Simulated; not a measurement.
# From LDA to G0W0: InSe (P-6m2)

How far does one-shot GW move the LDA gap of InSe (P-6m2)?

Calculated with an electronic-structure code; LDA, then G0W0 on it, plane waves, PAW.

### 1. Set-up

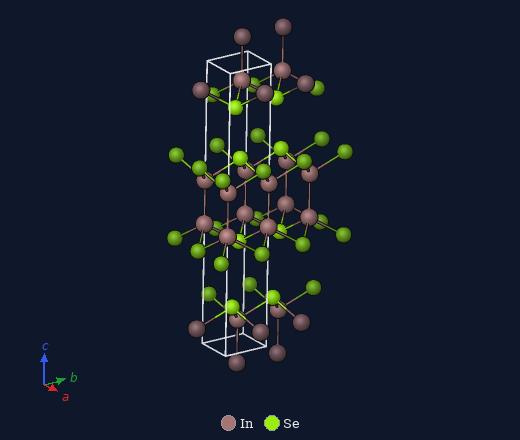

The cell as given, slightly off an axis (indium brown, selenium green). 1×2×1 cells are drawn. Some periodic images of atoms are drawn too.

The start is a structure from the Materials Project. The default PAW set here is soft_2. Its files were made with PBE.

### 2. Relaxation

The structure is relaxed first.

This step: DFT, LDA, plane waves, PAW.

input.yaml

```yaml
crystal:
  lattice:
    - [4.0473293151, 0.0, 0.0]
    - [-2.0236646576, 3.5050900044, 0.0]
    - [0.0, 0.0, 18.05206491]
  atoms:
    - { symbol: In, position: [0.0, 0.0, 0.57739368] }
    - { symbol: In, position: [0.0, 0.0, 0.42260632] }
    - { symbol: In, position: [0.33333333, 0.66666667, 0.92260951] }
    - { symbol: In, position: [0.33333333, 0.66666667, 0.07739049] }
    - { symbol: Se, position: [0.66666667, 0.33333333, 0.85300007] }
    - { symbol: Se, position: [0.66666667, 0.33333333, 0.14699993] }
    - { symbol: Se, position: [0.33333333, 0.66666667, 0.64701572] }
    - { symbol: Se, position: [0.33333333, 0.66666667, 0.35298428] }
kpoints:
  mp_grid: { grid: [6, 6, 2] }
hamiltonian:
  xc: lda
scf:
  occupations: { method: fermi_dirac, width: 0.02 }
relax:
  f_tol: 0.01
  max_steps: 80
  cell: {}
```

The run is started by

```
$ dft run input.yaml --threads 3 --pin off --max-ram 92160MiB --backend cuda --events-out ev --progress --plain --runs-dir out --devices 1 --max-vram 13GiB
```

Numbers of over 12 decimals in the logs are rounded to 6 here.

Log:

```text
GPUs: using 1 of 1 available (devices: 1).
Engine: dft, x86_64-unknown-linux-gnu
Pseudopotentials: kind: paw
Pseudopotential: In, paw, valence charge 13, recommended cutoff 420 eV (normal), In.paw
Pseudopotential: Se, paw, valence charge 16, recommended cutoff 420 eV (normal), Se.paw
Functional definition: SPW92
  exchange = slater_x
  correlation = pw_c
device memory: the entry about to start is reckoned to put 4.5 GiB on a device that reports 72.8 GiB free (of which the cap on the GPU budget leaves the run 13.0 GiB)
GPU FFT provider: cuFFT
GPU libraries: cuBLAS 13.8.2, cuFFT 12.4.0, cuSOLVER 12.3.4
Crystal: 8 atoms, lattice volume = 256.091 Å³
Basis set: ecut = 420 eV, 4981 PW (Γ)
Bands: 70, of which v1, the nominal top of the filled ones, is band 58 counted from 1 (57 counted from 0)
Symmetry: 12 space group operations
Space group: P-6m2 (ITA 187), of the structure as read, at distance tolerance 6.4e-5 Å
k-points: 14 of 72 (time reversal used)
Non-local potential: In, projectors of the file, l = 0: 2, l = 1: 2, l = 2: 2, l = 3: 2
Non-local potential: Se, projectors of the file, l = 0: 2, l = 1: 2, l = 2: 3, l = 3: 1
PAW form: soft (Blöchl's): semilocal exchange-correlation on the pseudo side does not see the compensation charge
PAW frozen core: In, regenerated for the run's functional, and the local potential with it (the file was generated under x = pbe(κ = 0.804, μ = 0.219515), c = pbe(β = 0.066725))
PAW frozen core: Se, regenerated for the run's functional, and the local potential with it (the file was generated under x = pbe(κ = 0.804, μ = 0.219515), c = pbe(β = 0.066725))
PAW one-centre angular grid: In, 590 points (default); XC on 64 Gauss nodes
PAW one-centre angular grid: Se, 590 points (default); XC on 64 Gauss nodes
Initial density: superposition of atomic densities (neutral atoms: chi_scale 0, normalization atom), corrected by the library's trained network
Initial wavefunctions: pseudopotential atomic-orbital guess
GPU buffer pool allocated for 112500 grid points (all kernels)
GPU transforms: local potential and band sums: pruned to the plane-wave sphere, on 27×27×125
Functional: x = slater, c = lda
SCF iter   1: F=—  HF=-43365.295534 eV  |F-HF|=—  |Δ(HF+E_count)|=         —  Δρ=6.59e-3  dr2=1.09e-1  ethr=1.77e-3  ⟨swp⟩=6.3  Hψ=3894  notcnv=0
preconditioner: auto → Resta (q_TF=auto, 2.391 Å⁻¹)  ε∞=3.2  [insulator: Δε(μ)=0.483 eV  Ē_g=13.710 eV  σ=0.020 eV  W_gap=1.00  n_scr=66 (ndim 8)  ℏωp=20.2 eV  f_vac=0.164  D(μ)=0.00/eV (n_scr^D=0)  ε∞_Penn≈3.2]
SCF iter   2: F=—  HF=-43365.268000 eV  |F-HF|=—  |Δ(HF+E_count)|=   2.75e-2  Δρ=2.72e-3  dr2=1.12e-2  ethr=9.38e-5  ⟨swp⟩=3.5  Hψ=1757  notcnv=0  defer=100
SCF iter   3: F=—  HF=-43365.266082 eV  |F-HF|=—  |Δ(HF+E_count)|=   1.92e-3  Δρ=9.09e-4  dr2=1.95e-3  ethr=9.61e-6  ⟨swp⟩=2.0  Hψ=1480  notcnv=0  defer=100
SCF iter   4: F=—  HF=-43365.266015 eV  |F-HF|=—  |Δ(HF+E_count)|=   6.77e-5  Δρ=2.59e-4  dr2=1.89e-4  ethr=1.68e-6  ⟨swp⟩=2.0  Hψ=1060  notcnv=0  defer=100
SCF iter   5: F=—  HF=-43365.265567 eV  |F-HF|=—  |Δ(HF+E_count)|=   4.48e-4  Δρ=5.43e-5  dr2=9.59e-6  ethr=1.63e-7  ⟨swp⟩=2.0  Hψ=1017  notcnv=0  defer=100
SCF iter   6: F=—  HF=-43365.265906 eV  |F-HF|=—  |Δ(HF+E_count)|=   3.39e-4  Δρ=1.14e-5  dr2=5.50e-7  ethr=8.27e-9  ⟨swp⟩=3.0  Hψ=1412  notcnv=0  defer=100
SCF iter   7: F=-43365.265906 eV  HF=-43365.265906 eV  |F-HF|=3.18e-8  |Δ(HF+E_count)|=   2.01e-7  Δρ=3.37e-6  dr2=3.94e-8  ethr=8.62e-11  ⟨swp⟩=4.0  Hψ=3428  notcnv=0
SCF 1 converged in 7 iterations: F = -43365.265906 eV  dr2 = 3.94e-8
  greatest PAW one-centre occupation: 1.000 electrons in one spin orbital (limit 2), on the Se atom at site 7 (counted from 0), in its partial waves of l = 2
relax step   1: F+E_penalty+E_count = -43365.26590645 eV  Δ(F+E_penalty+E_count) = +0.000e0 eV  max|allowed force component| = 1.542e-1 eV/Å  Δτ_max = 0.0000 Å  P = -2.255 GPa  Ω = 256.091 Å³  (7 SCF iters, dr2 threshold 1.00e-7 eV, accepted)
[... from here on, the SCF cycles and remarks between the steps are left out ...]
relax step   2: F+E_penalty+E_count = -43365.34310909 eV  Δ(F+E_penalty+E_count) = -7.720e-2 eV  max|allowed force component| = 4.011e-1 eV/Å  Δτ_max = 0.0895 Å  P = +1.795 GPa  Ω = 226.973 Å³  energy of the carried Pulay correction = +4.557e-3 eV  (7 SCF iters, dr2 threshold 8.00e-7 eV, accepted)
relax step   3: F+E_penalty+E_count = -43365.45315808 eV  Δ(F+E_penalty+E_count) = -1.100e-1 eV  max|allowed force component| = 4.154e-2 eV/Å  Δτ_max = 0.0807 Å  P = -0.005 GPa  Ω = 228.936 Å³  energy of the carried Pulay correction = +4.233e-3 eV  (6 SCF iters, dr2 threshold 8.00e-7 eV, accepted)
relax step   4: F+E_penalty+E_count = -43365.48842632 eV  Δ(F+E_penalty+E_count) = -3.527e-2 eV  max|allowed force component| = 6.060e-2 eV/Å  Δτ_max = 0.1361 Å  P = +0.332 GPa  Ω = 219.370 Å³  energy of the carried Pulay correction = +5.839e-3 eV  (7 SCF iters, dr2 threshold 8.00e-7 eV, accepted)
relax step   5: F+E_penalty+E_count = -43365.49037972 eV  Δ(F+E_penalty+E_count) = -1.953e-3 eV  max|allowed force component| = 6.137e-2 eV/Å  Δτ_max = 0.0586 Å  P = -0.094 GPa  Ω = 224.645 Å³  energy of the carried Pulay correction = +4.945e-3 eV  (7 SCF iters, dr2 threshold 5.31e-7 eV, accepted)
relax step   6: F+E_penalty+E_count = -43365.49342617 eV  Δ(F+E_penalty+E_count) = -3.046e-3 eV  max|allowed force component| = 1.680e-2 eV/Å  Δτ_max = 0.0247 Å  P = -0.034 GPa  Ω = 222.665 Å³  energy of the carried Pulay correction = +5.278e-3 eV  (6 SCF iters, dr2 threshold 2.35e-7 eV, accepted)
relax step   7: F+E_penalty+E_count = -43365.49349115 eV  Δ(F+E_penalty+E_count) = -6.499e-5 eV  max|allowed force component| = 3.734e-4 eV/Å  Δτ_max = 0.0014 Å  P = -0.000 GPa  Ω = 222.533 Å³  energy of the carried Pulay correction = +5.301e-3 eV  (4 SCF iters, dr2 threshold 1.76e-8 eV, accepted)
relax step   8: F+E_penalty+E_count = -43365.48926010 eV  Δ(F+E_penalty+E_count) = +4.231e-3 eV  max|allowed force component| = 6.186e-4 eV/Å  Δτ_max = 0.0000 Å  P = -0.007 GPa  Ω = 222.533 Å³  stress off target by 1.34e-2 GPa  SCF on the basis re-selected at this cell (its energy is not comparable with the rows above)  (6 SCF iters)
basis re-selected at this cell: Δ(F+E_penalty+E_count) = +4.231e-3 eV, ΔP = -0.006 GPa vs the last step (what re-selecting the basis moved, of the pressure what is left beyond the Pulay correction that the steps carried, after the strain that the cell walked since its last selection, with what the two solves' SCF thresholds leave and, on support functions, any second-order correction that the steps lacked; it is no measure of the basis error at this ecutwfc). The dense FFT grid was sized anew with the basis: this SCF ran on 27×27×120 points, the steps before it on 30×30×125, so part of this shift can come from that change (see relax.cell in the input reference). [rest of the remark cut]
SCF converged after 6 iterations
Free energy (F): -43365.489260 eV
Harris-Foulkes:  -43365.489260 eV  (|F-HF|=7.28e-12)
Internal energy: -43365.489180 eV  (E = F + TS)
E sigma→0 (E₀):  -43365.489220 eV
Entropy (-TS):   -0.000080 eV (-0.010 meV/atom)
Fermi energy:    7.801213 eV
--- Per-component energies (eV) ---
  E_band       = -1801.260236
  E_kinetic    = 1453.701215
  E_local      = -15472.622788  (includes V_loc(G=0)·N_el)
  E_nonlocal   = -875.678176
  E_hartree    = 7126.325734
  E_xc         = -1268.831696
  E_vxc        = -798.801760  (∫ρ·V_xc dr)
  E_paw        = -23370.256211  (= ΣΔE_a)
  E_vpaw       = -360.508346  (= ΣTr[D̂ρ^β])
  E_aug_tail   = -0.002296  (compensation charges beyond the density's cutoff)
  E_ewald      = -10968.132557
  E_core_change = 10.007595  (= ΣΔE_core)
  E_smearing   = -0.000080  (= −TS)
  E_closure    = 0.000000  (closes the sum)
  Σ components = -43365.489260   (vs F -43365.489260, Δ=0.00e0)
--- Forces (eV/Å), atoms counted from 1 ---
  atom   1  In     0.00000000     0.00000000     0.00017604
  atom   2  In     0.00000000     0.00000000    -0.00017604
  atom   3  In     0.00000000     0.00000000    -0.00010678
  atom   4  In     0.00000000     0.00000000     0.00010678
  atom   5  Se    -0.00000000    -0.00000000    -0.00061863
  atom   6  Se    -0.00000000    -0.00000000     0.00061863
  atom   7  Se     0.00000000     0.00000000     0.00055162
  atom   8  Se     0.00000000     0.00000000    -0.00055162
  max |Σ_I F_I| component: 2.78e-17 eV/Å
--- Stress (GPa, compression-positive) ---
       -0.003134       0.000000       0.000000
       -0.000000      -0.003134       0.000000
        0.000000       0.000000      -0.013392
  P = ⅓ Tr σ = -0.0066 GPa (-0.066 kbar)
--- Band table (eV; the first three rows and the last of 14) ---
  k-point 0: bands = [... 54 lower, 6.4115, 6.5011, 6.5011, 7.7155, 7.8869, 9.4134, 9.6113, 9.6843, ... 8 higher]
  k-point 1: bands = [... 54 lower, 6.4668, 6.4668, 6.6102, 6.6579, 8.8027, 8.9060, 9.6688, 9.6972, ... 8 higher]
  k-point 2: bands = [... 54 lower, 6.1196, 6.2528, 6.4410, 7.4405, 9.2184, 9.7717, 10.2098, 10.3595, ... 8 higher]
  k-point 13: bands = [... 54 lower, 5.0572, 5.4396, 5.6484, 6.0677, 9.0640, 9.4090, 9.9001, 10.2316, ... 8 higher]
--- Relaxed structure (7 steps of the walk, 7 accepted, 1 SCFs on fresh bases) ---
  F+E_penalty+E_count = -43365.48926010 eV   max|allowed force component| = 6.186e-4 eV/Å   (the final SCF, on the basis selected at the relaxed cell)
  cell:  # Å, volume = 222.5331 Å³
    - [3.974871, 2.8350656737871723e-11, 0.0]
    - [-1.987435, 3.442339, 0.0]
    - [0.0, 0.0, 16.263649]
  atoms:
    - { symbol: In, position: [2.7755575719026496e-17, -6.476300983873253e-17, 0.584295] }
    - { symbol: In, position: [2.7755575719026496e-17, -6.476300983873253e-17, 0.415705] }
    - { symbol: In, position: [0.333333, 0.666667, 0.915700] }
    - { symbol: In, position: [0.333333, 0.666667, 0.084300] }
    - { symbol: Se, position: [0.666667, 0.333333, 0.837826] }
    - { symbol: Se, position: [0.666667, 0.333333, 0.162174] }
    - { symbol: Se, position: [0.333333, 0.666667, 0.662103] }
    - { symbol: Se, position: [0.333333, 0.666667, 0.337897] }
```

Wall time 11 s (1 × NVIDIA H100 80GB HBM3 (shared by 6 runs) with 3 threads of AMD EPYC 7R13 (Zen 3), shared host); peak memory 1 GiB; 14 s of CPU time.

The steps of the relaxation:

```
step  energy less that of the first step (eV)  largest force component (eV/Å)  pressure (GPa)  volume (Å³)
   1                                   0.0000                          0.1542           -2.25       256.09
   2                                  -0.0772                          0.4011            1.80       226.97
   3                                  -0.1873                          0.0415           -0.01       228.94
   4                                  -0.2225                          0.0606            0.33       219.37
   5                                  -0.2245                          0.0614           -0.09       224.65
   6                                  -0.2275                          0.0168           -0.03       222.67
   7                                  -0.2276                          0.0004            0.00       222.53
  8*                                  -0.2234                          0.0006           -0.01       222.53
```

Relaxation steps marked * repeat the geometry before them on a plane-wave basis chosen anew for their cell, so energy and pressure can jump there.

Forces are held to the 12 operations that the run works with; a distortion that breaks them can't arise in this run.

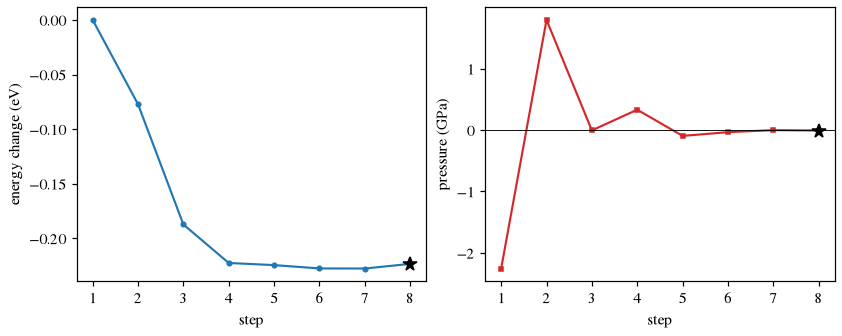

Energy and pressure along the relaxation. Stars mark steps on a basis chosen anew.

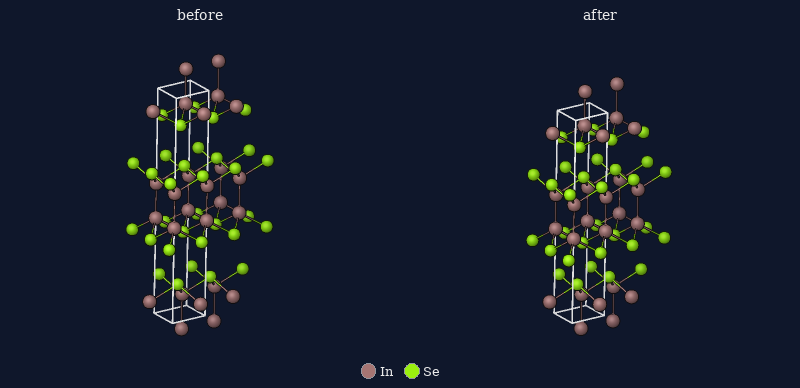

The structure before and after the relaxation, drawn at the same scale.

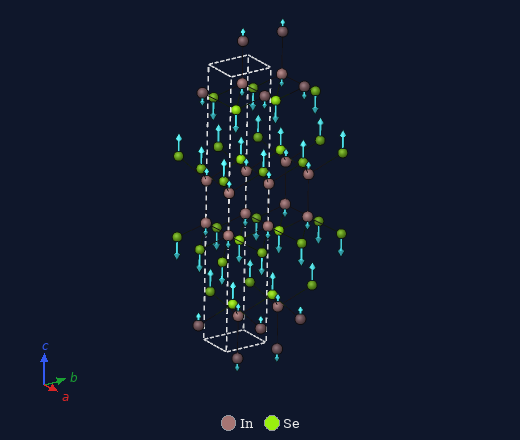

Displacements in the relaxation, exaggerated, measured against the changing cell; the longest in the cell stands for 0.25 Å. 1×2×1 cells are drawn. Some periodic images of atoms are drawn too.

```
conventional cell, symmetrised  before   after   change
                         a (Å)   4.047   3.975   -1.8 %
                         b (Å)   4.047   3.975   -1.8 %
                         c (Å)  18.052  16.264   -9.9 %
              volume (Å³/atom)   32.01   27.82  -13.1 %
```

The atoms that moved most (Å, as changes of fractional coordinates times the final cell):

```
atom     dx     dy      dz  length
 Se5  0.000  0.000  -0.247   0.247
 Se6  0.000  0.000   0.247   0.247
 Se7  0.000  0.000   0.245   0.245
 Se8  0.000  0.000  -0.245   0.245
 In3  0.000  0.000  -0.112   0.112
 In4  0.000  0.000   0.112   0.112
 In1  0.000  0.000   0.112   0.112
 In2  0.000  0.000  -0.112   0.112
```

The program's warnings for this run: band table not solved further.

### 3. Bands along the symmetry lines

Levels along a band path and on the mesh show where this functional puts the band edges.

input.yaml

```yaml
crystal:
  lattice:
    - [3.9748709455, 0.0, 0.0]
    - [-1.9874354728, 3.4423392156, 0.0]
    - [0.0, 0.0, 16.2636494814]
  atoms:
    - { symbol: In, position: [0.0, 0.0, 0.5842950809] }
    - { symbol: In, position: [0.0, 0.0, 0.4157049191] }
    - { symbol: In, position: [0.3333333333, 0.6666666667, 0.9156997426] }
    - { symbol: In, position: [0.3333333333, 0.6666666667, 0.0843002574] }
    - { symbol: Se, position: [0.6666666667, 0.3333333333, 0.8378264049] }
    - { symbol: Se, position: [0.6666666667, 0.3333333333, 0.1621735951] }
    - { symbol: Se, position: [0.3333333333, 0.6666666667, 0.6621026916] }
    - { symbol: Se, position: [0.3333333333, 0.6666666667, 0.3378973084] }
kpoints:
  mp_grid: { grid: [6, 6, 2] }
  band_path:
    path:
      - [[0.0, 0.0, 0.0], [0.5, 0.0, 0.0], [0.33333333, 0.33333333, 0.0], [0.0, 0.0, 0.0], [0.0, 0.0, 0.5], [0.5, 0.0, 0.5], [0.33333333, 0.33333333, 0.5], [0.0, 0.0, 0.5]]
      - [[0.5, 0.0, 0.5], [0.5, 0.0, 0.0]]
      - [[0.33333333, 0.33333333, 0.5], [0.33333333, 0.33333333, 0.0]]
    npoints: 10
hamiltonian:
  xc: lda
scf:
  occupations: { method: fermi_dirac, width: 0.02 }
  n_extra_bands: 6
output:
  eigenvalues: true
  forces: true
  stress: true
  write_density: true
  write_potential: true
  elf: true
  volumetric_format: npy
```

Log:

```text
[...]
GPUs: using 1 of 1 available (devices: 1).
[...]
GPU FFT provider: cuFFT
GPU libraries: cuBLAS 13.8.2, cuFFT 12.4.0, cuSOLVER 12.3.4
Crystal: 8 atoms, lattice volume = 222.533 Å³
Basis set: ecut = 420 eV, 4387 PW (Γ)
Bands: 64, of which v1, the nominal top of the filled ones, is band 58 counted from 1 (57 counted from 0)
Symmetry: 12 space group operations
[...]
k-points: 14 of 72 (time reversal used)
[...]
GPU buffer pool allocated for 87480 grid points (all kernels)
[...]
SCF iter   1: F=—  HF=-43365.519456 eV  |F-HF|=—  |Δ(HF+E_count)|=         —  Δρ=6.89e-3  dr2=1.12e-1  ethr=1.77e-3  ⟨swp⟩=6.1  Hψ=3688  notcnv=0
[...]
SCF iter   7: F=-43365.489260 eV  HF=-43365.489260 eV  |F-HF|=3.00e-8  |Δ(HF+E_count)|=   5.39e-8  Δρ=4.36e-6  dr2=7.81e-8  ethr=8.62e-11  ⟨swp⟩=13.4  Hψ=7558  notcnv=0
SCF 1 converged in 7 iterations: F = -43365.489260 eV  dr2 = 7.81e-8
[...]
NSCF: frozen V_eff on 93 k-points
SCF converged after 7 iterations
Free energy (F): -43365.489260 eV
[...]
Internal energy: -43365.489180 eV  (E = F + TS)
E sigma→0 (E₀):  -43365.489220 eV
Entropy (-TS):   -0.000080 eV (-0.010 meV/atom)
Fermi energy:    7.801258 eV
[...]
--- Forces (eV/Å), atoms counted from 1 ---
  atom   1  In     0.00000000    -0.00000000     0.00014344
  atom   2  In     0.00000000    -0.00000000    -0.00014344
  atom   3  In     0.00000000     0.00000000    -0.00015612
  atom   4  In     0.00000000     0.00000000     0.00015612
  atom   5  Se    -0.00000000     0.00000000    -0.00055278
  atom   6  Se    -0.00000000     0.00000000     0.00055278
  atom   7  Se    -0.00000000     0.00000000     0.00056687
  atom   8  Se    -0.00000000     0.00000000    -0.00056687
  max |Σ_I F_I| component: 1.39e-17 eV/Å
--- Stress (GPa, compression-positive) ---
       -0.003131       0.000000       0.000000
        0.000000      -0.003131      -0.000000
        0.000000      -0.000000      -0.013454
  P = ⅓ Tr σ = -0.0066 GPa (-0.066 kbar)
--- Band table (eV; the first three rows and the last of 14) ---
  k-point 0: bands = [... 54 lower, 6.4115, 6.5012, 6.5012, 7.7155, 7.8870, 9.4134, 9.6114, 9.6844, ... 2 higher]
  k-point 1: bands = [... 54 lower, 6.4669, 6.4669, 6.6103, 6.6579, 8.8028, 8.9060, 9.6688, 9.6972, ... 2 higher]
  k-point 2: bands = [... 54 lower, 6.1197, 6.2528, 6.4411, 7.4406, 9.2184, 9.7717, 10.2098, 10.3595, ... 2 higher]
  k-point 13: bands = [... 54 lower, 5.0572, 5.4396, 5.6484, 6.0677, 9.0641, 9.4090, 9.9001, 10.2316, ... 2 higher]
```

It took 7.5 s on 1 × NVIDIA H100 80GB HBM3 (shared by 6 runs) with 3 threads; peak memory 1.1 GiB.

This step gave:

```
pressure             : -0.006572 GPa
filled bands         : 58
gap                  : 0.1715 eV
valence top at       : Γ
conduction bottom at : Γ
least direct gap     : 0.1715 eV
```

Over mesh and path the gap is 0.171 eV, direct, at k = Γ.

Electronic bands along the path, in eV, zero at the top of the highest nominally filled band:

```
    point  band 55  band 56  band 57  band 58  band 59  band 60  band 61  band 62
        Γ    -1.30    -1.21    -1.21     0.00     0.17     1.70     1.90     1.97
        M    -2.36    -2.13    -2.05    -1.74     1.10     1.13     1.64     1.68
        K    -2.32    -2.20    -2.09    -1.85     1.56     1.58     2.14     2.41
        Γ    -1.30    -1.21    -1.21     0.00     0.17     1.70     1.90     1.97
        A    -1.25    -1.25    -1.11    -1.06     1.09     1.19     1.95     1.98
        L    -2.23    -2.22    -1.86    -1.67     0.93     1.04     1.60     2.02
        H    -2.66    -2.28    -2.07    -1.65     1.35     1.69     2.18     2.52
        A    -1.25    -1.25    -1.11    -1.06     1.09     1.19     1.95     1.98
jump to L    -2.23    -2.22    -1.86    -1.67     0.93     1.04     1.60     2.02
        M    -2.36    -2.13    -2.05    -1.74     1.10     1.13     1.64     1.68
jump to H    -2.66    -2.28    -2.07    -1.65     1.35     1.69     2.18     2.52
        K    -2.32    -2.20    -2.09    -1.85     1.56     1.58     2.14     2.41
```

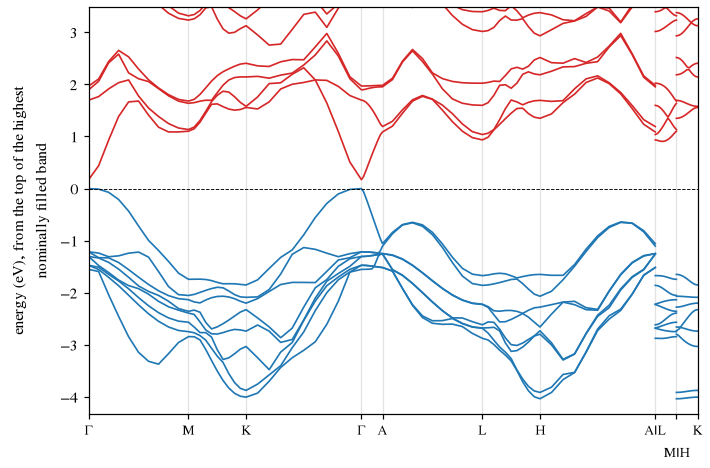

Electronic bands along the path; lines of filled and empty bands in two colours.

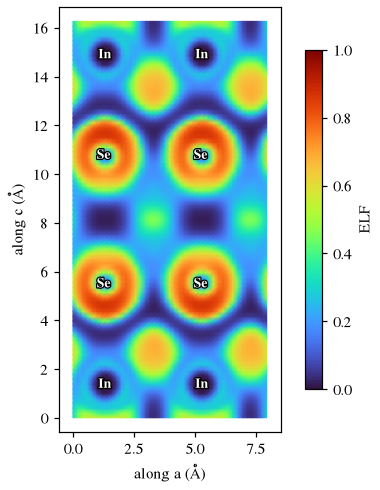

ELF in the ac plane at fractional y = 0.667, with atoms of In and Se within 0.2 Å of it. It is the smooth field of the valence electrons, not physical close to the nuclei.

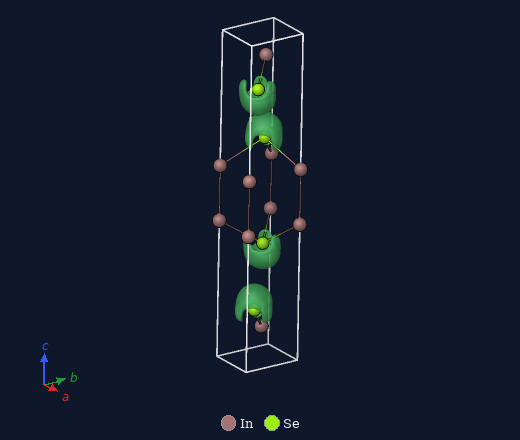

Surface of ELF = 0.79.

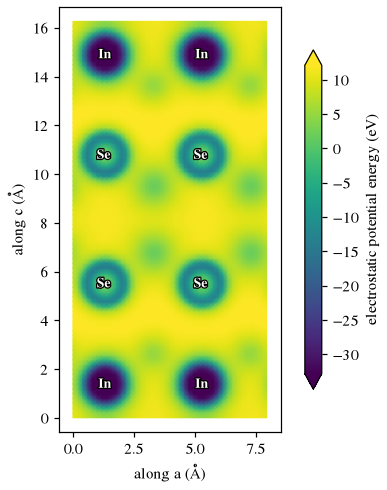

Electrostatic potential energy in the ac plane at fractional y = 0.667, with atoms of In and Se within 0.2 Å of it. With pseudopotentials it is smooth inside the atoms' cores, unlike the true potential.

[end of part 1 of 3]

[Paths, hosts, dates, memory and timing lines, banners, echoed tables and standing remarks are left out of the program output.]

[Logs are printed without paths, hosts, clocks, repeated set-up lines and the standing remarks that a program may print on its own settings, such as how far it seeks lower states.]

[Runs of the session that timed out or met a known fault of the program may be left out.]

[Cells called generated may have been cut or substituted from an entry of the Crystallography Open Database or the Materials Project.]

[Hosts, paths, dates, database ids (printed as entryN), source tags and the programs' standing remarks are cut or masked in the printed files.]

[Where an RPA ε∞ is given, it is that of the G0W0 mesh and is not shown converged in it. Names of k-points follow the symmetry that the program found, which can be lower than the space group named. Band edges on a path are those of the sampled points; other points can move an edge, and change direct to indirect where valleys lie close.]

[Hybrid gaps are those of their k-mesh and are not shown converged in it.]
